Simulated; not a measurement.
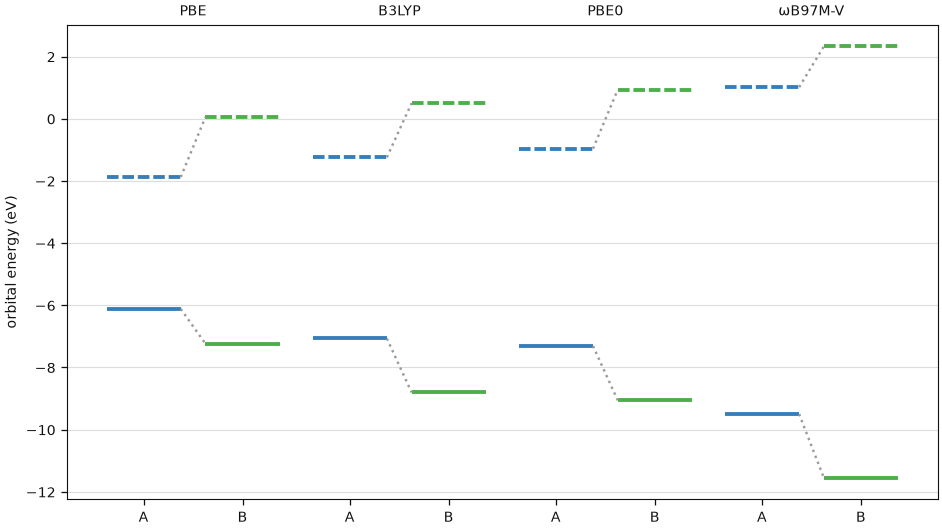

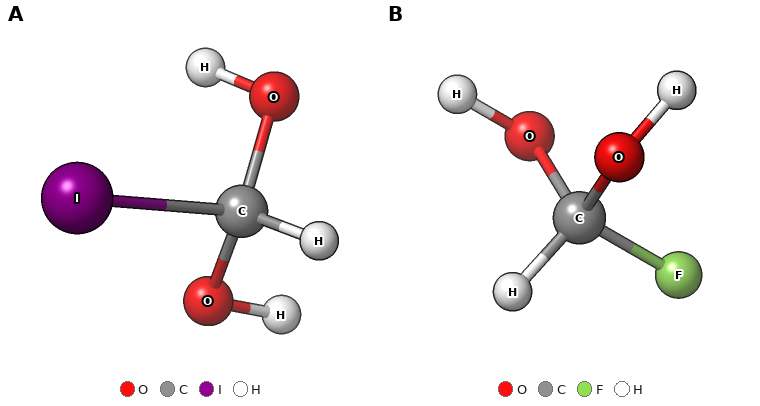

One change: A, CH₃IO₂ (SMILES OC(O)I), becomes B, CH₃FO₂ (SMILES OC(O)F). I on C is replaced by F. HOMO (solid) and LUMO (dashed) computed in def2-TZVPP at PBE0-D4/def2-TZVP geometries, both minima by their frequencies, gas phase. Empty levels above zero depend strongly on the basis.

What does the change do to HOMO and LUMO?

Answer. PBE: the HOMO falls by 1.12 eV, the LUMO rises by 1.93 eV, and the separation goes from 4.24 to 7.30 eV. B3LYP: the HOMO falls by 1.74 eV, the LUMO rises by 1.74 eV, and the separation goes from 5.83 to 9.31 eV. PBE0: the HOMO falls by 1.75 eV, the LUMO rises by 1.90 eV, and the separation goes from 6.35 to 9.99 eV. ωB97M-V: the HOMO falls by 2.05 eV, the LUMO rises by 1.31 eV, and the separation goes from 10.51 to 13.88 eV.

Do the functionals agree on the effect?

Answer. They agree on the direction for both levels; the HOMO shift lies between −2.05 and −1.12 eV and the LUMO shift between 1.31 and 1.93 eV, while the separations themselves differ by up to 6.6 eV between functionals.

Note: core potentials past krypton; spin-orbit coupling is left out, and with I it can shift these values.
